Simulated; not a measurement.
# Te2Pt (1T monolayer): G0W0 under other settings

Aim: change settings of a G0W0 run on Te2Pt (1T monolayer) and see what moves.

Calculated with an electronic-structure code; G0W0 on PBE, plane waves, PAW; PAW set soft_1.

**1. The structure**

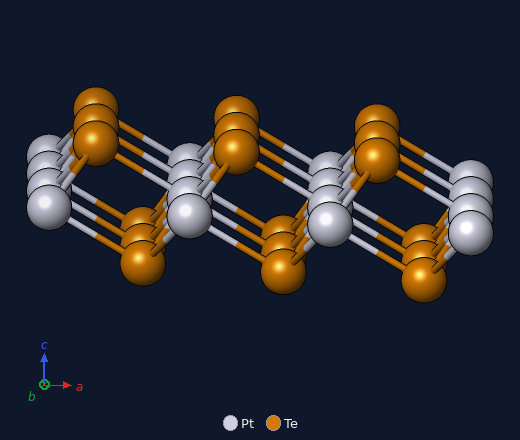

The cell as given, nearly edge on (platinum light grey, tellurium orange). 3×3×1 cells are drawn. Some periodic images of atoms are drawn too.

The cell holds 3 atoms: 1 Pt and 2 Te. Cell: a = 4.027 Å, b = 4.027 Å, c = 28.700 Å, α = 90.0°, β = 90.0°, γ = 120.0°. Vacuum lies along c.

The structure was relaxed with PBE. The runs that relaxed it are not among those shown. Spin-orbit coupling is left out unless a step names it. The Coulomb interaction is cut off across the vacuum.

**2. The base run: 6×6×1 mesh, 363 empty bands, screening to 54 eV, PAW set soft_1 files**

Now the one-shot GW correction: screening in the RPA, then the self-energy of the levels asked for. This step takes PAW set soft_1 files.

input.yaml reads:

```yaml
crystal:
  lattice:
    - [4.0267128038, 0.0, 0.0]
    - [-2.0133564019, 3.4872355818, 0.0]
    - [0.0, 0.0, 28.7]
  atoms:
    - { symbol: Pt, position: [0.0, 0.0, 0.5] }
    - { symbol: Te, position: [0.3333333333, 0.6666666667, 0.5483232634] }
    - { symbol: Te, position: [0.6666666667, 0.3333333333, 0.4516767366] }
  periodic: [true, true, false]
kpoints:
  mp_grid: { grid: [6, 6, 1] }
hamiltonian:
  xc: pbe
  pseudopotentials: { kind: paw, paw: { folder: soft_1 } }
scf:
  occupations: { method: fixed }
gw:
  n_empty_bands: 363
  ecut_chi: 54.0
  qp_bands: [v2, c2]
  qp_kpoints: band_edges
  screening: { model: contour_deformation }
```

The run is started by

```
dft run input.yaml --threads 4 --pin off --max-ram 17510MiB --backend cpu --events-out ev --progress --plain --runs-dir out
```

Numbers of over 12 decimals in the logs are rounded to 6 here.

What it wrote:

```text
Engine: dft, aarch64-unknown-linux-gnu
Pseudopotentials: kind: paw
Pseudopotential: Pt, paw, valence charge 18, recommended cutoff 420 eV (normal), soft_1/Pt.paw
Pseudopotential: Te, paw, valence charge 16, recommended cutoff 420 eV (normal), soft_1/Te.paw
Functional definition: PBE
  parameter kappa = 0.804
  parameter beta = 0.066725
  exchange = pbe_x(kappa = kappa, mu = beta*pi^2/3)
  correlation = pbe_c(beta = beta)
Crystal: 3 atoms, lattice volume = 403.008 Å³
Basis set: ecut = 420 eV, 7907 PW (Γ)
Bands: 30, of which v1, the nominal top of the filled ones, is band 25 counted from 1 (24 counted from 0)
Symmetry: 12 space group operations
Space group: P-3m1 (ITA 164), of the structure as read, at distance tolerance 7.4e-5 Å
k-points: 7 of 36
Non-local potential: Pt, projectors of the file, l = 0: 3, l = 1: 2, l = 2: 2, l = 3: 1
Non-local potential: Te, projectors of the file, l = 0: 2, l = 1: 2, l = 2: 2, l = 3: 1
PAW form: soft (Blöchl's): semilocal exchange-correlation on the pseudo side does not see the compensation charge
PAW one-centre angular grid: Pt, 590 points (default); XC on 64 Gauss nodes
PAW one-centre angular grid: Te, 590 points (default); XC on 64 Gauss nodes
Initial density: superposition of atomic densities (neutral atoms: chi_scale 0, normalization atom)
Initial wavefunctions: pseudopotential atomic-orbital guess
Functional: x = pbe(κ = 0.804, μ = 0.219515), c = pbe(β = 0.066725)
SCF iter   1: F=—  HF=-26486.347989 eV  |F-HF|=—  |Δ(HF+E_count)|=         —  Δρ=2.51e-2  dr2=2.38e0  ethr=3.10e-3  ⟨swp⟩=7.1  Hψ=974  notcnv=0  defer=19
preconditioner: auto → Resta (q_TF=auto, 1.927 Å⁻¹)  ε∞=2.1  [insulator: Δε(μ)=1.335 eV  Ē_g=8.274 eV  n_scr=58 (ndim 8)  ℏωp=8.7 eV  f_vac=0.760  ε∞_Penn≈2.1  vacuum switching on, ρ_ref=5.0e-3 e/Å³]
SCF iter   2: F=—  HF=-26486.203436 eV  |F-HF|=—  |Δ(HF+E_count)|=   1.45e-1  Δρ=1.38e-2  dr2=1.72e0  ethr=3.10e-3  ⟨swp⟩=4.0  Hψ=546  notcnv=0  defer=21
SCF iter   3: F=—  HF=-26485.909879 eV  |F-HF|=—  |Δ(HF+E_count)|=   2.94e-1  Δρ=6.99e-3  dr2=1.03e-1  ethr=3.10e-3  ⟨swp⟩=2.7  Hψ=351  notcnv=0  defer=21
SCF iter   4: F=—  HF=-26485.894161 eV  |F-HF|=—  |Δ(HF+E_count)|=   1.57e-2  Δρ=9.95e-4  dr2=2.41e-3  ethr=2.07e-4  ⟨swp⟩=3.0  Hψ=376  notcnv=0  defer=21
SCF iter   5: F=—  HF=-26485.894544 eV  |F-HF|=—  |Δ(HF+E_count)|=   3.83e-4  Δρ=2.51e-4  dr2=2.11e-4  ethr=4.82e-6  ⟨swp⟩=4.0  Hψ=550  notcnv=0  defer=21
SCF iter   6: F=—  HF=-26485.894627 eV  |F-HF|=—  |Δ(HF+E_count)|=   8.23e-5  Δρ=5.21e-5  dr2=1.81e-5  ethr=4.22e-7  ⟨swp⟩=3.6  Hψ=405  notcnv=0  defer=21
SCF iter   7: F=—  HF=-26485.894634 eV  |F-HF|=—  |Δ(HF+E_count)|=   7.34e-6  Δρ=1.27e-5  dr2=7.02e-7  ethr=3.63e-8  ⟨swp⟩=3.1  Hψ=392  notcnv=0  defer=21
[...]
E_vpaw       = -1109.158501  (= ΣTr[D̂ρ^β])
  E_aug_tail   = 0.001249  (compensation charges beyond the density's cutoff)
  E_ewald      = 41310.317922
  E_smearing   = -0.000000  (= −TS)
  E_closure    = -0.000000  (closes the sum)
  Σ components = -26485.894635   (vs F -26485.894635, Δ=0.00e0)
--- Band table (eV; the first three rows and the last of 7) ---
  k-point 0: bands = [... 21 lower, -6.6656, -5.4081, -4.7953, -4.7953, -2.4642, -2.4642, -0.9808 (-0.9813°), -0.7018, ... 1 higher]
  k-point 1: bands = [... 21 lower, -7.1722, -5.5220, -5.0921, -5.0344, -3.7988, -2.7470, -0.3399, -0.1992, ... 1 higher]
  k-point 2: bands = [... 21 lower, -7.5762, -6.7051, -6.0544, -5.7007, -3.5847, -2.7855, -1.3649, 0.4397, ... 1 higher]
  k-point 6: bands = [... 21 lower, -7.8342, -7.2196, -6.4300, -6.4300, -3.6984, -3.6984, -0.3663, 1.8030, ... 1 higher]
  ° read free of the cell's end (the report's vacuum.weakly_bound_levels)
--- G₀W₀: contour deformation, 7 samples at zero and on the imaginary axis and 1 off it, 36 q-points, 363 empty bands' worth ---
  eigenvalues of the whole cell's RPA ε∞ on this k-mesh (on a slab, of 1 + 4πα/V) = 1.1838, 6.5499, 6.5499; static W/v taken at q = 0 is 0.364704
  bands read: the sum over 388 bands ends inside a degenerate multiplet in 1 slot, whose members it reads at an even weight; the widest, k=0: bands 388 to 389 (counted from 1) at 1/2 each
  gw.qp_kpoints: band_edges: 6 of 7 stored k-points solved, in 1 pass; an edge of the gap read off the rows below is read off those points alone
    valence top: of the k-points left out ik 3 came nearest to being solved in a further pass, in band 25 (counted from 1, as in the quasiparticle table): it holds the edge there only if its correction is more favourable than any solved in that band by at least 1.584 eV; those differ by 0.109 eV
    conduction bottom: of the k-points left out ik 3 came nearest to being solved in a further pass, in band 26 (counted from 1, as in the quasiparticle table): it holds the edge there only if its correction is more favourable than any solved in that band by at least 0.651 eV; those differ by 0.098 eV
    ik  band        ε_KS         Σx   Σc(E_QP)       V_xc       Z   E_QP_lin       E_QP  E_QP is
     0    24     -4.7953   -15.9991     0.8742   -15.0287  0.6988    -4.8920    -4.8915  root
     0    25     -4.7953   -15.9991     0.8742   -15.0287  0.6988    -4.8920    -4.8915  root
     0    26     -2.4642   -15.9758    -2.7824   -19.2773  0.6549    -1.9297    -1.9451  root
     0    27     -2.4642   -15.9758    -2.7824   -19.2773  0.6549    -1.9297    -1.9451  root
     1    24     -5.0921   -17.6101     1.3543   -16.1456  0.6962    -5.2029    -5.2022  root
     1    25     -5.0344   -14.4158     1.0077   -13.2033  0.6868    -5.2418    -5.2392  root
     1    26     -3.7988   -15.0152    -2.2825   -17.7537  0.7002    -3.3292    -3.3428  root
     1    27     -2.7470   -14.9335    -2.8806   -18.3098  0.6724    -2.2256    -2.2512  root
[...]
6    24     -6.4300   -23.4845     3.2751   -20.0871  0.6523    -6.5532    -6.5523  root
     6    25     -6.4300   -23.4845     3.2751   -20.0871  0.6523    -6.5532    -6.5523  root
     6    26     -3.6984   -14.0302    -2.6657   -17.1345  0.6890    -3.2461    -3.2598  root
     6    27     -3.6984   -14.0302    -2.6657   -17.1345  0.6890    -3.2461    -3.2598  root
[key lines of the parts left out:]
SCF converged after 8 iterations
Free energy (F): -26485.894635 eV
Fermi energy:    -4.795348 eV
```

The job ended after 2.4 min (4 threads of Arm Neoverse V1, shared host; peak memory 2.4 GiB).

In the SCF lines HF is the Harris–Foulkes energy and dr2 the Hartree energy of the density residual, in eV; the loop may stop once dr2 is under the threshold and the program's other checks hold. Hψ counts applications of the Hamiltonian.

This step gave:

```
bands summed                                 : 388
plane waves in the screening matrix          : 389
q-points in the mesh                         : 36
G0W0 gap on the mesh                         : 1.549 eV
k of the valence top                         : 0, 0, 0
k of the conduction bottom                   : 0, 0.1667, 0
starting gap on the mesh                     : 0.9965 eV
Z at the valence top                         : 0.6988
Z at the conduction bottom                   : 0.7002
least direct G0W0 gap on the computed points : 1.859 eV
```

The gap on the mesh goes from 1.00 eV to 1.55 eV, a correction of +0.55 eV. Between the two edge states, bare exchange in place of the xc potential would open the gap by 3.71 eV, and correlation takes back 3.16 eV.

**3. Variant: frequency model**

Changes to input.yaml since step 2:

```diff
@@ -22,2 +22,2 @@
   qp_kpoints: band_edges
-  screening: { model: contour_deformation }
+  screening: { model: godby_needs }
```

What it wrote:

```text
[...]
Crystal: 3 atoms, lattice volume = 403.008 Å³
Basis set: ecut = 420 eV, 7907 PW (Γ)
Bands: 30, of which v1, the nominal top of the filled ones, is band 25 counted from 1 (24 counted from 0)
[... 1 set-up line as in the run before ...]
[...]
k-points: 7 of 36
[...]
SCF iter   1: F=—  HF=-26486.347989 eV  |F-HF|=—  |Δ(HF+E_count)|=         —  Δρ=2.51e-2  dr2=2.38e0  ethr=3.10e-3  ⟨swp⟩=7.1  Hψ=974  notcnv=0  defer=19
[...]
SCF iter   8: F=-26485.894635 eV  HF=-26485.894635 eV  |F-HF|=2.80e-8  |Δ(HF+E_count)|=   1.18e-6  Δρ=3.60e-6  dr2=7.06e-8  ethr=2.00e-10  ⟨swp⟩=22.1  Hψ=1409  notcnv=0
SCF 1 converged in 8 iterations: F = -26485.894635 eV  dr2 = 7.06e-8
[...]
NSCF: frozen V_eff on 7 k-points
G₀W₀ screening: q 1/7
[... further progress lines ...]
SCF converged after 8 iterations
Free energy (F): -26485.894635 eV
[...]
Internal energy: -26485.894635 eV  (E = F + TS)
E sigma→0 (E₀):  -26485.894635 eV
Fermi energy:    -4.795348 eV
[...]
--- Band table (eV; the first three rows and the last of 7) ---
  k-point 0: bands = [... 21 lower, -6.6656, -5.4081, -4.7953, -4.7953, -2.4642, -2.4642, -0.9808 (-0.9813°), -0.7018, ... 1 higher]
  k-point 1: bands = [... 21 lower, -7.1722, -5.5220, -5.0921, -5.0344, -3.7988, -2.7470, -0.3399, -0.1992, ... 1 higher]
  k-point 2: bands = [... 21 lower, -7.5762, -6.7051, -6.0544, -5.7007, -3.5847, -2.7855, -1.3649, 0.4397, ... 1 higher]
  k-point 6: bands = [... 21 lower, -7.8342, -7.2196, -6.4300, -6.4300, -3.6984, -3.6984, -0.3663, 1.8030, ... 1 higher]
  ° read free of the cell's end (the report's vacuum.weakly_bound_levels)
--- G₀W₀: ω_p = 34.0026 eV, 36 q-points, 363 empty bands' worth ---
[...]
GN-PPA: 2370132/4803727 pairs with Re ω̃² < 0 across q-mesh
[...]
0    24     -4.7953   -15.9991     0.8254   -15.0287  0.7831    -4.9405    -4.9403  root
     0    25     -4.7953   -15.9991     0.8254   -15.0287  0.7831    -4.9405    -4.9403  root
     0    26     -2.4642   -15.9758    -2.6056   -19.2773  0.7742    -1.7688    -1.7683  root
     0    27     -2.4642   -15.9758    -2.6056   -19.2773  0.7742    -1.7688    -1.7683  root
     1    24     -5.0921   -17.6101     1.3080   -16.1456  0.7819    -5.2487    -5.2485  root
     1    25     -5.0344   -14.4158     0.9175   -13.2033  0.7847    -5.3301    -5.3294  root
     1    26     -3.7988   -15.0152    -2.2285   -17.7537  0.7844    -3.2869    -3.2888  root
     1    27     -2.7470   -14.9335    -2.7363   -18.3098  0.7768    -2.1023    -2.1069  root
[...]
6    24     -6.4300   -23.4845     3.2180   -20.0871  0.7685    -6.6098    -6.6094  root
     6    25     -6.4300   -23.4845     3.2180   -20.0871  0.7685    -6.6098    -6.6094  root
     6    26     -3.6984   -14.0302    -2.6096   -17.1345  0.7812    -3.2016    -3.2036  root
     6    27     -3.6984   -14.0302    -2.6096   -17.1345  0.7812    -3.2016    -3.2036  root
```

Wall time 2.1 min (4 threads); peak memory 2.4 GiB.

The G0W0 gap on the mesh is 1.652 eV.

Against the base:

| setting | base | variant |
| --- | --- | --- |
| frequency model | contour deformation | plasmon pole |

| quantity | variant | base |
| --- | --- | --- |
| starting gap on the mesh | 0.997 | 0.997 |
| G0W0 gap on the mesh | 1.652 | 1.549 |
| least direct G0W0 gap on the computed points | 1.960 | 1.859 |
| Z at the valence top | 0.783 | 0.699 |
| Z at the conduction bottom | 0.784 | 0.700 |

**4. Results**

| Quantity | Value |
| --- | --- |
| base | 1.55 eV, 2.4 min |
| frequency model | 1.65 eV, 2.1 min |

**Reading.** Frequency model: the gap moves by +0.10 eV. All runs here use a coarse mesh and modest cutoffs; they test settings and are not final values. The mesh in the plane is coarse for a sheet; gap and any exciton binding can still move on denser ones. The runs have no spin polarisation. For a closed low-spin shell that is the natural state; where a d or f shell is open it is a constraint, and the gap is then not the crystal's own. With d states at the gap, one-shot GW leans hard on its start. The many-body steps are scalar-relativistic: spin-orbit coupling is not in them.

[Paths, hosts, dates, memory and timing lines, banners, echoed tables and standing remarks are left out of the program output.]

[Logs are printed without paths, hosts, clocks, repeated set-up lines and the standing remarks that a program may print on its own settings, such as how far it seeks lower states.]

[Runs of the session that timed out or met a known fault of the program may be left out.]

[Cells called generated may have been cut or substituted from an entry of the Crystallography Open Database or the Materials Project.]

[Hosts, paths, dates, database ids (printed as entryN), source tags and the programs' standing remarks are cut or masked in the printed files.]
